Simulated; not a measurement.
# What MgPbS3 in P4_2/mmc, a phase reached by a soft mode distorts into

Aim: this structure of MgPbS3 in P4_2/mmc, a phase reached by a soft mode is to be tested for unstable modes, and one is followed downhill.

Method: DFT PBEsol, scalar-relativistic, plane waves, PAW; PAW set soft_1.

The structure was built from a prototype and need not be the compound's stable phase.

**1. The starting structure**

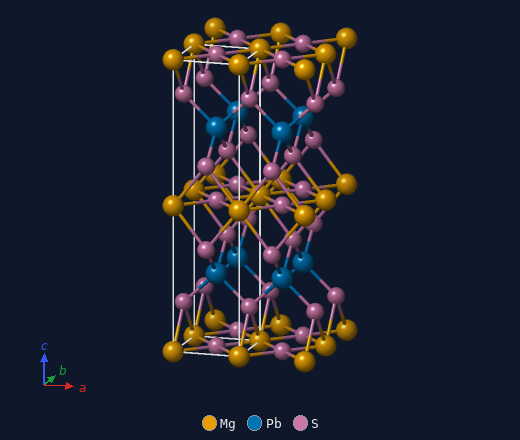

Start, viewed slightly off an axis; magnesium orange, lead blue, sulfur pink. 2×2×1 cells are drawn. Some periodic images of atoms are drawn too.

As a file:

```cif
data_structure
_symmetry_space_group_name_H-M 'P4_2/mmc'
_symmetry_Int_Tables_number 131
_cell_length_a 3.7483
_cell_length_b 3.7483
_cell_length_c 16.3263
_cell_angle_alpha 90.000
_cell_angle_beta 90.000
_cell_angle_gamma 90.000
_cell_volume 229.38
loop_
_atom_site_label
_atom_site_type_symbol
_atom_site_symmetry_multiplicity
_atom_site_Wyckoff_symbol
_atom_site_fract_x
_atom_site_fract_y
_atom_site_fract_z
_atom_site_occupancy
Mg1 Mg 2 a 0.00000 0.00000 0.50000 1
Pb1 Pb 2 f 0.50000 0.50000 0.25000 1
S1 S 2 b 0.50000 0.50000 0.00000 1
S2 S 4 i 0.50000 0.00000 0.35659 1
```

**2. Linear response at the zone centre**

This phase was reached earlier by freezing in an unstable mode of a structure of higher symmetry and relaxing. Its zone-centre modes can show that it is still unstable.

Input file input.yaml:

```yaml
crystal:
  lattice:
    - [3.7482976777, 0.0, 0.0]
    - [0.0, 3.7482976777, 0.0]
    - [0.0, 0.0, 16.3263112573]
  atoms:
    - { symbol: Mg, position: [0.0, 0.0, 0.5] }
    - { symbol: Mg, position: [0.0, 0.0, 0.0] }
    - { symbol: Pb, position: [0.5, 0.5, 0.25] }
    - { symbol: Pb, position: [0.5, 0.5, 0.75] }
    - { symbol: S, position: [0.5, 0.5, 0.0] }
    - { symbol: S, position: [0.5, 0.5, 0.5] }
    - { symbol: S, position: [0.5, 0.0, 0.3565938527] }
    - { symbol: S, position: [0.5, 0.0, 0.6434061473] }
    - { symbol: S, position: [0.0, 0.5, 0.1434061473] }
    - { symbol: S, position: [0.0, 0.5, 0.8565938527] }
kpoints:
  mp_grid: { grid: [10, 10, 4] }
hamiltonian:
  xc: pbesol
  pseudopotentials: { kind: paw, paw: { folder: soft_1 }, xc_functional: pbe }
scf:
  occupations: { method: methfessel_paxton, width: 0.2 }
output:
  eigenvalues: true
phonons:
  method: dfpt
```

The run is started by

```
$ dft run input.yaml --threads 8 --pin off --max-ram 16384MiB --backend cpu --events-out ev --progress --plain --runs-dir out
```

Numbers of over 12 decimals in the logs are rounded to 6 here.

Output:

```text
zone centre: on kpoints.mp_grid the ground state, and the responses unless they are solved on pairs of k-points, stand on 108 of the mesh's 400 k-points, reduced under 4 symmetry operations, with k and −k counted as one. Each operation leaves every solved displacement unchanged or reverses it
Engine: dft, aarch64-unknown-linux-gnu
Pseudopotentials: kind: paw
Pseudopotential: Mg, paw, valence charge 10, recommended cutoff 420 eV (normal), soft_1/Mg.paw
Pseudopotential: Pb, paw, valence charge 14, recommended cutoff 420 eV (normal), soft_1/Pb.paw
Pseudopotential: S, paw, valence charge 6, recommended cutoff 420 eV (normal), soft_1/S.paw
Functional definition: PBEsol
  exchange = pbesol_x
  correlation = pbesol_c
Crystal: 10 atoms, lattice volume = 229.380 Å³
Basis set: ecut = 420 eV, 4447 PW (Γ), exchange–correlation on 54×54×240 points (8 copies of the dense FFT grid, shifted against one another)
Bands: 52, of which v1, the nominal top of the filled ones, is band 42 counted from 1 (41 counted from 0)
Symmetry: 16 space group operations
k-points: 108 of 400 (irreducible under 4 space group operations, time reversal used)
Non-local potential: Mg, projectors of the file, l = 0: 3, l = 1: 2, l = 2: 1
Non-local potential: Pb, projectors of the file, l = 0: 2, l = 1: 2, l = 2: 2, l = 3: 1
Non-local potential: S, projectors of the file, l = 0: 2, l = 1: 2, l = 2: 1
PAW form: soft (Blöchl's): semilocal exchange-correlation on the pseudo side does not see the compensation charge
PAW frozen core: Mg, regenerated for the run's functional, and the local potential with it (the file was generated under x = pbe(κ = 0.804, μ = 0.219515), c = pbe(β = 0.066725))
PAW frozen core: Pb, regenerated for the run's functional, and the local potential with it (the file was generated under x = pbe(κ = 0.804, μ = 0.219515), c = pbe(β = 0.066725))
PAW frozen core: S, regenerated for the run's functional, and the local potential with it (the file was generated under x = pbe(κ = 0.804, μ = 0.219515), c = pbe(β = 0.066725))
PAW one-centre angular grid: Mg, 110 points (default); XC on 64 Gauss nodes
PAW one-centre angular grid: Pb, 590 points (default); XC on 64 Gauss nodes
PAW one-centre angular grid: S, 110 points (default); XC on 64 Gauss nodes
Initial density: superposition of atomic densities (chi_scale 0.1, normalization cell, long waves kept (reshape's long-wave potential 0.32 eV rms))
Initial wavefunctions: pseudopotential atomic-orbital guess
Functional: x = pbesol(κ = 0.804, μ = 0.123457), c = pbesol(β = 0.046)
SCF iter   1: F=—  HF=-32655.209215 eV  |F-HF|=—  |Δ(HF+E_count)|=         —  Δρ=4.08e-2  dr2=1.56e1  ethr=3.10e-3  ⟨swp⟩=10.6  Hψ=30158  notcnv=0
preconditioner: auto → Resta (q_TF=auto, 2.308 Å⁻¹)  ε∞=4.0  [insulator: Δε(μ)=0.454 eV  Ē_g=11.600 eV  σ=0.200 eV  W_gap=0.60  n_scr=46 (ndim 8)  ℏωp=20.2 eV  f_vac=0.000  D(μ)=1.38/eV (n_scr^D=4)  ε∞_Penn≈4.0]
SCF iter   2: F=—  HF=-32652.580240 eV  |F-HF|=—  |Δ(HF+E_count)|=    2.63e0  S|Δr|=    0.00e0  Δρ=2.12e-2  dr2=3.21e0  ethr=3.10e-3  ⟨swp⟩=3.5  Hψ=10951  notcnv=0  defer=355
preconditioner: auto → Kerker (q_TF=auto, 2.308 Å⁻¹)  [metal: Δε(μ)=0.042 eV  Ē_g=11.947 eV  σ=0.200 eV  W_gap=0.17  n_scr=46 (ndim 8)  ℏωp=20.2 eV  f_vac=0.000  D(μ)=0.95/eV (n_scr^D=4)]
SCF iter   3: F=—  HF=-32651.962195 eV  |F-HF|=—  |Δ(HF+E_count)|=   6.18e-1  S|Δr|=    0.00e0  Δρ=5.92e-3  dr2=1.08e-1  ethr=3.10e-3  ⟨swp⟩=3.3  Hψ=8313  notcnv=0  defer=288
SCF iter   4: F=—  HF=-32651.950554 eV  |F-HF|=—  |Δ(HF+E_count)|=   1.16e-2  S|Δr|=    0.00e0  Δρ=1.63e-3  dr2=1.17e-2  ethr=1.29e-4  ⟨swp⟩=2.1  Hψ=8105  notcnv=0  defer=284
SCF iter   5: F=—  HF=-32651.950243 eV  |F-HF|=—  |Δ(HF+E_count)|=   3.11e-4  S|Δr|=    0.00e0  Δρ=6.55e-4  dr2=2.16e-3  ethr=1.39e-5  ⟨swp⟩=2.6  Hψ=9839  notcnv=0  defer=284
SCF iter   6: F=—  HF=-32651.950538 eV  |F-HF|=—  |Δ(HF+E_count)|=   2.95e-4  S|Δr|=    0.00e0  Δρ=2.32e-4  dr2=1.79e-4  ethr=2.57e-6  ⟨swp⟩=2.3  Hψ=8009  notcnv=0  defer=284
SCF iter   7: F=—  HF=-32651.950601 eV  |F-HF|=—  |Δ(HF+E_count)|=   6.34e-5  S|Δr|=    0.00e0  Δρ=8.66e-5  dr2=2.91e-5  ethr=2.14e-7  ⟨swp⟩=2.3  Hψ=9517  notcnv=0  defer=284
SCF iter   8: F=—  HF=-32651.950619 eV  |F-HF|=—  |Δ(HF+E_count)|=   1.84e-5  S|Δr|=    0.00e0  Δρ=2.37e-5  dr2=2.05e-6  ethr=3.46e-8  ⟨swp⟩=2.0  Hψ=9774  notcnv=0  defer=284
SCF iter   9: F=—  HF=-32651.950406 eV  |F-HF|=—  |Δ(HF+E_count)|=   2.14e-4  S|Δr|=    0.00e0  Δρ=7.77e-6  dr2=3.34e-7  ethr=2.44e-9  ⟨swp⟩=2.3  Hψ=8813  notcnv=0  defer=284
SCF iter  10: F=—  HF=-32651.950406 eV  |F-HF|=—  |Δ(HF+E_count)|=   8.38e-8  S|Δr|=    0.00e0  Δρ=2.53e-6  dr2=2.86e-8  ethr=3.97e-10  ⟨swp⟩=2.0  Hψ=7280  notcnv=0  defer=284
SCF iter  11: F=—  HF=-32651.950406 eV  |F-HF|=—  |Δ(HF+E_count)|=   4.21e-9  S|Δr|=    0.00e0  Δρ=8.45e-7  dr2=2.77e-9  ethr=3.41e-11  ⟨swp⟩=2.0  Hψ=7716  notcnv=0  defer=284
SCF iter  12: F=—  HF=-32651.950406 eV  |F-HF|=—  |Δ(HF+E_count)|=   1.00e-9  S|Δr|=    0.00e0  Δρ=2.40e-7  dr2=2.26e-10  ethr=3.30e-12  ⟨swp⟩=2.1  Hψ=7719  notcnv=0  defer=284
SCF iter  13: F=—  HF=-32651.950406 eV  |F-HF|=—  |Δ(HF+E_count)|=  1.06e-10  S|Δr|=    0.00e0  Δρ=7.25e-8  dr2=2.22e-11  ethr=1.00e-12  ⟨swp⟩=1.1  Hψ=5368  notcnv=0  defer=284
SCF iter  14: F=-32651.950406 eV  HF=-32651.950406 eV  |F-HF|=0.00e0  |Δ(HF+E_count)|=  1.09e-11  S|Δr|=    0.00e0  Δρ=2.15e-8  dr2=1.45e-12  ethr=1.00e-12  ⟨swp⟩=18.1  Hψ=35978  notcnv=0
SCF 1 converged in 14 iterations: F = -32651.950406 eV  dr2 = 1.45e-12
  greatest PAW one-centre occupation: 1.000 electrons in one spin orbital (limit 2), on the Mg atom at site 1 (counted from 0), in its partial waves of l = 0
DFPT response loops at Γ: preconditioner auto → Kerker (q_TF=auto, 2.308 Å⁻¹) (partly filled bands, converged f_vac=0.016); β = 1.00, the filter's whole step (`scf.mixing.beta` (0.50) is not read by the response loops under this deck's `scf.mixing.preconditioner`; to damp them name `kerker` or `kerker_dos`, under which they read `scf.mixing.beta`, and type it under 1.00, their step now; both keys bind the ground state too); Broyden in place of MSR1
SCF converged after 14 iterations
Stability not checked: this state was not tested for a lower state beside it, because cold or Methfessel-Paxton smearing, or corrected tetrahedra, fill the levels in a way that the test cannot read (fill_not_monotonic; see scf.lower_state_search)
Free energy (F): -32651.950406 eV
Harris-Foulkes:  -32651.950406 eV  (|F-HF|=0.00e0)
Internal energy: -32651.959553 eV  (E = F + TS)
E sigma→0 (E₀):  -32651.952693 eV
Entropy (-TS):   0.009147 eV (0.915 meV/atom)
Fermi energy:    6.696126 eV
--- Per-component energies (eV) ---
  E_band       = -859.663606
  E_kinetic    = 1358.444103
  E_local      = -6691.728861  (includes V_loc(G=0)·N_el)
  E_nonlocal   = 1220.198893
  E_hartree    = 2394.826142
  E_xc         = -983.411938
  E_vxc        = -833.213323  (∫ρ·V_xc dr)
  E_paw        = -24630.705791  (= ΣΔE_a)
  E_vpaw       = -703.016431  (= ΣTr[D̂ρ^β])
  E_aug_tail   = -0.000337  (compensation charges beyond the density's cutoff)
  E_ewald      = -5320.195524
  E_core_change = 0.613761  (= ΣΔE_core)
  E_smearing   = 0.009147  (= −TS)
  E_closure    = 0.000000  (closes the sum)
  Σ components = -32651.950406   (vs F -32651.950406, Δ=0.00e0)
--- Band table (eV; the first three rows and the last of 108) ---
  k-point 0: bands = [... 38 lower, 5.4975, 6.2226, 6.2226, 6.3629, 6.5527, 8.2928, 8.7659, 9.0582, ... 6 higher]
  k-point 1: bands = [... 38 lower, 5.7469, 5.8509, 6.1696, 6.1696, 7.0505, 8.0532, 8.9010, 9.0572, ... 6 higher]
  k-point 2: bands = [... 38 lower, 5.9147, 5.9147, 6.0723, 6.0723, 7.5924, 7.5924, 9.0306, 9.0306, ... 6 higher]
  k-point 107: bands = [... 38 lower, 4.9830, 4.9830, 5.0297, 5.0297, 8.0027, 8.0027, 8.4457, 8.4457, ... 6 higher]
--- Phonons (Γ-DFPT): 11 representative perturbations + reference, on 108 of 400 k-points (Σ response iterations 34) ---
  k mesh reduced under 4 symmetry operations, with k and −k counted as one. Each operation leaves every solved displacement unchanged or reverses it
  ASR residual: 4.243e-5 → 0.000e0 eV/Å²; symmetrization residual: 8.949e-6 eV/Å²
  ASR residual per site (eV/Å²): 1.94e-5 1.94e-5 2.70e-5 2.70e-5 4.24e-5 4.24e-5 2.43e-5 2.43e-5 2.43e-5 2.43e-5
  Γ frequencies (cm⁻¹): -56.00 -56.00 -41.30 -23.16 -23.16 0.00 0.00 0.00 42.34 42.34 54.39 74.72 110.48 110.48 110.79 110.79 147.77 150.66 195.72 195.72 198.23 198.23 221.03 256.47 256.47 269.81 269.81 270.33 272.18 293.49
  non-analytic LO–TO correction: not included (Born effective charges unavailable; polar crystals: no LO–TO splitting at Γ)
```

Run time: 4 min. Hardware: 8 threads of Arm Neoverse V1, shared host; peak memory 3.9 GiB.

Numbers from this step:

| Property | Result |
| --- | --- |
| volume per atom | 22.94 Å³ |
| gap on the k-mesh | 0 eV |
| sum-rule residual before enforcement | 4.24e-5 eV/Å² |
| point group | 4/mmm |
| highest optical mode at the zone centre (no LO-TO term) | 293.5 cm⁻¹ |
| lowest optical zone-centre mode | -56 cm⁻¹ |

Patterns of degenerate modes are one choice out of their space. The modes at Γ (shares of kinetic energy by element, %) (negative means imaginary):

| mode | frequency (cm⁻¹) | symmetry | Mg % | Pb % | S % |
| --- | --- | --- | --- | --- | --- |
| 1 | -56.0 | Eu | 29 | 11 | 60 |
| 2 | -56.0 | Eu | 29 | 11 | 60 |
| 3 | -41.3 | A2u | 83 | 0 | 16 |
| 4 | -23.2 | Eg | 0 | 86 | 14 |
| 5 | -23.2 | Eg | 0 | 86 | 14 |
| 6 | 0.0 | acoustic | 7 | 63 | 29 |
| 7 | 0.0 | acoustic | 7 | 63 | 29 |
| 8 | 0.0 | acoustic | 7 | 63 | 29 |
| 9 | 42.3 | Eu | 30 | 14 | 56 |
| 10 | 42.3 | Eu | 30 | 14 | 56 |
| 11 | 54.4 | B1g | 0 | 75 | 25 |
| 12 | 74.7 | B2u | 97 | 0 | 3 |
| 13 | 110.5 | Eu | 21 | 0 | 78 |
| 14 | 110.5 | Eu | 21 | 0 | 78 |
| 15 | 110.8 | Eg | 0 | 1 | 99 |
| 16 | 110.8 | Eg | 0 | 1 | 99 |
| 17 | 147.8 | A2u | 8 | 17 | 75 |
| 18 | 150.7 | B2u | 0 | 0 | 100 |
| 19 | 195.7 | Eu | 65 | 0 | 35 |
| 20 | 195.7 | Eu | 65 | 0 | 35 |
| 21 | 198.2 | Eu | 47 | 0 | 53 |
| 22 | 198.2 | Eu | 47 | 0 | 53 |
| 23 | 221.0 | A1g | 0 | 0 | 100 |
| 24 | 256.5 | Eg | 0 | 13 | 87 |
| 25 | 256.5 | Eg | 0 | 13 | 87 |
| 26 | 269.8 | Eu | 0 | 11 | 89 |
| 27 | 269.8 | Eu | 0 | 11 | 89 |
| 28 | 270.3 | B1g | 0 | 25 | 75 |
| 29 | 272.2 | B2u | 2 | 0 | 98 |
| 30 | 293.5 | A2u | 1 | 20 | 79 |

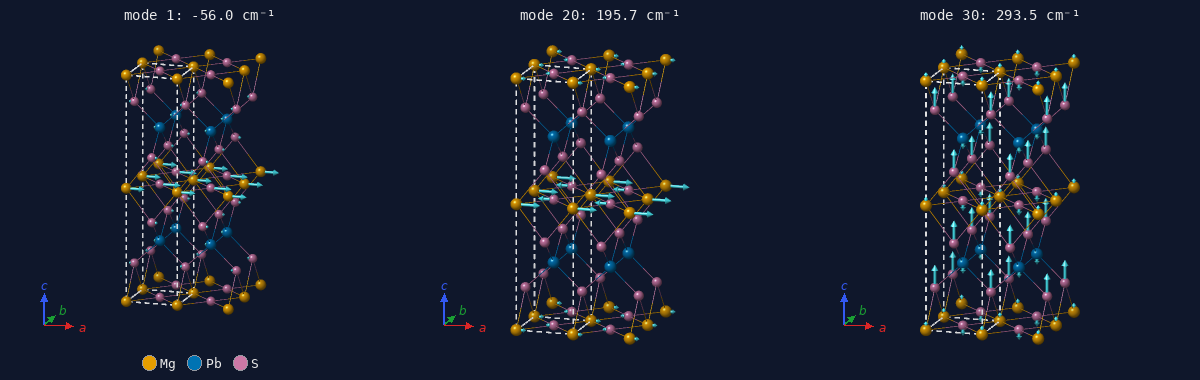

Displacement patterns of modes 1, 20 and 30 at Γ; arrows are exaggerated. 2×2×1 cells are drawn. Some periodic images of atoms are drawn too.

Before it was imposed, the acoustic sum rule was missed by 4.2e-5 eV/Å². Small misses are needed for a sound result but don't prove that mesh and cutoff are converged. The lowest optical mode is imaginary, 56.0i cm⁻¹, so the energy falls along it.

**3. The mode frozen in, largest atomic shift 0 Å**

The mode followed lies at Γ with frequency 56.0i cm⁻¹ and is 2-fold degenerate, the softest among the wavevectors solved. At small amplitude the distorted cell has space group no. 40 by a symmetry search on the positions. The undistorted cell that holds it gives the zero of energy on the same k mesh.

Edit input.yaml of step 2 so:

```diff
@@ -24,4 +24,4 @@
 output:
+  forces: true
+  stress: true
   eigenvalues: true
-phonons:
-  method: dfpt
```

Output:

```text
[...]
Crystal: 10 atoms, lattice volume = 229.380 Å³
Basis set: ecut = 420 eV, 4447 PW (Γ), exchange–correlation on 54×54×240 points (8 copies of the dense FFT grid, shifted against one another)
Bands: 52, of which v1, the nominal top of the filled ones, is band 42 counted from 1 (41 counted from 0)
Symmetry: 16 space group operations
[...]
k-points: 63 of 400
[...]
k-point 0: bands = [... 38 lower, 5.4975, 6.2225, 6.2225, 6.3629, 6.5527, 8.2928, 8.7659, 9.0582, ... 6 higher]
  k-point 1: bands = [... 38 lower, 5.7469, 5.8509, 6.1696, 6.1696, 7.0504, 8.0532, 8.9010, 9.0572, ... 6 higher]
  k-point 2: bands = [... 38 lower, 5.9147, 5.9147, 6.0722, 6.0722, 7.5924, 7.5924, 9.0306, 9.0306, ... 6 higher]
  k-point 62: bands = [... 38 lower, 4.9830, 4.9830, 5.0297, 5.0297, 8.0027, 8.0027, 8.4457, 8.4457, ... 6 higher]
[key lines of the parts left out:]
SCF converged after 10 iterations
Free energy (F): -32651.950406 eV
Fermi energy:    6.696113 eV
P = ⅓ Tr σ = 0.0052 GPa (0.052 kbar)
```

The job ended after 6.5 s (8 threads; peak memory 1.1 GiB; 49 s of CPU time).

Numbers from this step:

```
pressure                         : 0.005171 GPa
energy from the undistorted cell : 0 meV/atom
```

The run ends at a pressure of 0.01 GPa.

**4. The mode frozen in, largest atomic shift 0.6 Å**

The atoms are moved along the unstable eigenvector, the largest shift by 0.6 Å, with the cell fixed.

input.yaml, the sections that differ from step 3:

```yaml
crystal:
  lattice:
    - [3.7482976777, 0.0, 0.0]
    - [0.0, 3.7482976777, 0.0]
    - [0.0, 0.0, 16.3263112573]
  atoms:
    - { symbol: Mg, position: [0.1320854598, 0.0070045375, 0.5] }
    - { symbol: Mg, position: [-0.0070045375, -0.1320854598, 0.0] }
    - { symbol: Pb, position: [0.4805133911, 0.5194866089, 0.25] }
    - { symbol: Pb, position: [0.4805133911, 0.5194866089, 0.75] }
    - { symbol: S, position: [0.4933460736, 0.3400656901, 0.0] }
    - { symbol: S, position: [0.6599343099, 0.5066539264, 0.5] }
    - { symbol: S, position: [0.52155931, 0.0196723823, 0.3565938527] }
    - { symbol: S, position: [0.52155931, 0.0196723823, 0.6434061473] }
    - { symbol: S, position: [-0.0196723823, 0.47844069, 0.1434061473] }
    - { symbol: S, position: [-0.0196723823, 0.47844069, 0.8565938527] }
# kpoints, hamiltonian, scf, output: as in step 3
```

Output:

```text
[...]
Crystal: 10 atoms, lattice volume = 229.380 Å³
Basis set: ecut = 420 eV, 4447 PW (Γ), exchange–correlation on 54×54×240 points (8 copies of the dense FFT grid, shifted against one another)
Bands: 52, of which v1, the nominal top of the filled ones, is band 42 counted from 1 (41 counted from 0)
Symmetry: 4 space group operations
[...]
k-point 0: bands = [... 38 lower, 5.4130, 5.9343, 5.9370, 6.3557, 6.4583, 8.1112, 8.8869, 9.4886, ... 5 higher]
  k-point 1: bands = [... 38 lower, 5.6071, 5.8383, 5.9034, 5.9427, 6.9545, 7.9078, 9.0086, 9.4068, ... 5 higher]
  k-point 2: bands = [... 38 lower, 5.7166, 5.7166, 5.8579, 5.8579, 7.4731, 7.4731, 9.2209, 9.2209, ... 5 higher]
  k-point 92: bands = [... 38 lower, 4.8403, 4.8403, 5.0578, 5.0578, 7.6480, 7.6480, 8.4051, 8.4051, ... 5 higher]
[key lines of the parts left out:]
SCF converged after 9 iterations
Free energy (F): -32652.116388 eV
Fermi energy:    6.598536 eV
P = ⅓ Tr σ = -0.1614 GPa (-1.614 kbar)
```

Wall time 14 s (8 threads); peak memory 1.2 GiB.

Numbers from this step:

| Item | Value |
| --- | --- |
| pressure | -0.1614 GPa |
| energy from the undistorted cell | -16.63 meV/atom |

The energy, extrapolated to zero smearing, is -16.63 meV/atom against the undistorted cell.

The run ends at a pressure of -0.16 GPa, with forces up to 0.21 eV/Å.

**5. Energy along the mode, all amplitudes (two of the runs are shown above)**

An imaginary frequency means negative curvature, so the energy should fall and then rise again as anharmonic terms take over.

Numbers from this step:

```
depth at the lowest point sampled  : 16.63 meV/atom
largest atomic shift at that point : 0.6 Å
```

Table of energy from the parent by largest atomic shift:

| largest atomic shift (Å) | energy from the parent (meV/atom) |
| --- | --- |
| 0.000 | 0 |
| 0.040 | -0.105 |
| 0.080 | -0.418 |
| 0.140 | -1.26 |
| 0.220 | -3.03 |
| 0.320 | -6.09 |
| 0.450 | -10.9 |
| 0.600 | -16.6 |

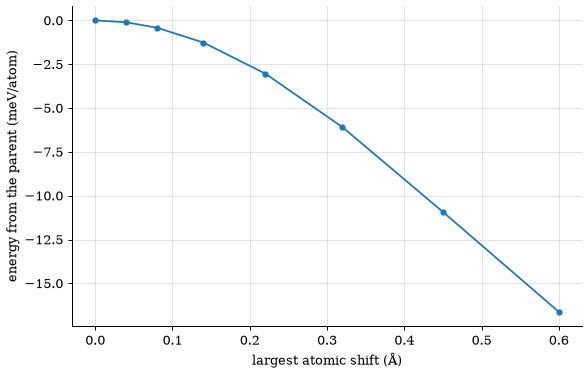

Energy from the parent against largest atomic shift.

Displacement at unit largest shift by atom:

```csv
atom,x (Å),y (Å),z (Å),size
Mg1,0.825,0.044,0.000,0.826
Mg2,-0.044,-0.825,0.000,0.826
Pb3,-0.122,0.122,0.000,0.173
Pb4,-0.122,0.122,0.000,0.173
S5,-0.042,-0.999,0.000,1.000
S6,0.999,0.042,0.000,1.000
S7,0.135,0.123,0.000,0.183
S8,0.135,0.123,0.000,0.183
S9,-0.123,-0.135,0.000,0.183
S10,-0.123,-0.135,0.000,0.183
```

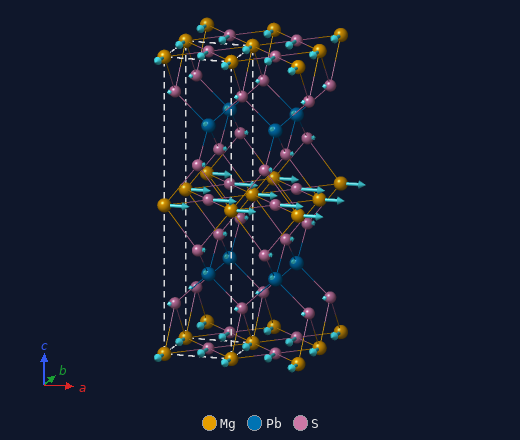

Displacement at unit largest shift as arrows, the longest 1.000 Å. 2×2×1 cells are drawn. Some periodic images of atoms are drawn too.

The lowest of the steps tried is the last one, at 0.6 Å, 16.6 meV/atom below the parent; the bottom of the well need not coincide with a step.

(Continued in part 2 of 3.)

[Logs are printed without paths, hosts, clocks, repeated set-up lines and the standing remarks that a program may print on its own settings, such as how far it seeks lower states.]

[Hosts, paths, dates, database ids (printed as entryN), source tags and the programs' standing remarks are cut or masked in the printed files.]
